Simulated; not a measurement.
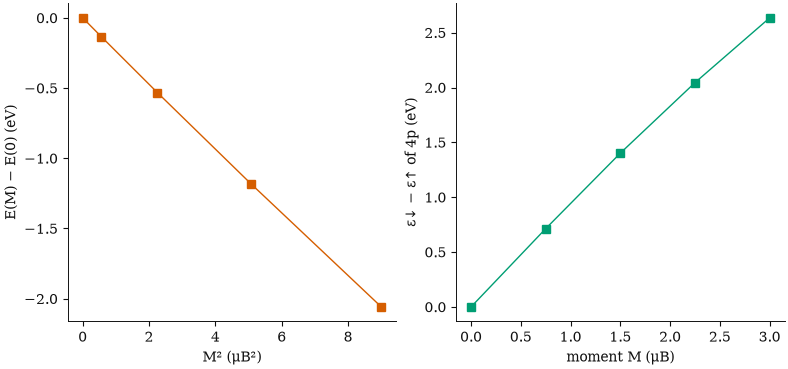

For Br²⁺ in [Ar] 3d10 4s2 4p3, the spin moment of the 4p shell is fixed at a series of values. Theory: scalar-relativistic Kohn-Sham, BLYP, spin-polarised, spherical densities, finite nucleus (computed with the in-house radial solver). The plot shows the energy and the exchange splitting.

What is the spin-polarisation energy, and which exchange integral follows?

The energy falls with the moment, to −2.06 eV at M = 3 μB, the largest moment run, in line with Hund's first rule (at fractional spins the functional's fractional-spin error adds to the fall). A fit E = −I M²/4 gives an exchange integral I of about 0.92 eV, and the exchange splitting grows nearly in proportion to M, to 2.63 eV (0.88 eV per μB).

Cost: 5 timed runs behind this took 0.14 to 0.15 s of wall time each (median 0.14 s), on one thread (processor not recorded).
